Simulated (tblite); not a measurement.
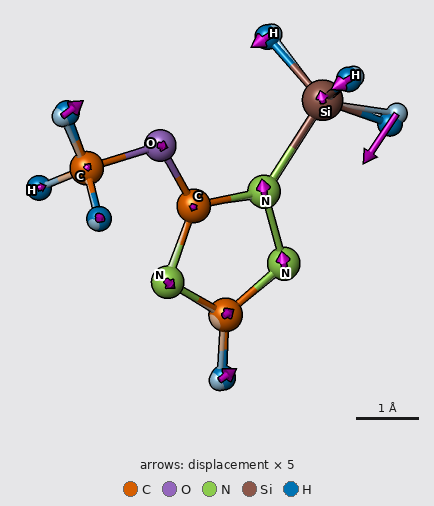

This is a relaxation of C₃H₇N₃OSi. The starting structure is drawn faded, the final one solid; purple arrows show the displacements, magnified 5 times. The two geometries are superimposed by the best rigid fit.

A ball-and-stick model, seen at a tilt.

These are results of GFN2-xTB geometry optimisation, gas phase (tblite 0.8.0), not measurements. 

Which element moves most?

Answer. Hydrogen: up to 0.20 Å, against 0.06 Å for nitrogen.

What happened in the run?

Answer. The largest move after the best rigid fit is that of an H atom, 0.20 Å. By element the largest moves are H 0.20 Å, N 0.06 Å, C 0.05 Å, Si 0.05 Å, O 0.04 Å. Near-neighbour distances that change, for instance: H–Si 1.493 → 1.462 Å, C–N 1.331 → 1.301 Å, C–H 1.087 → 1.070 Å, C–N 1.372 → 1.357 Å. Among the angles between lasting bonds that change: N–Si–H 111.7° → 103.1°, H–Si–H 107.3° → 114.2°, H–Si–H 108.2° → 114.1°. Over 37 geometry steps the energy falls by 5.27 kcal/mol.
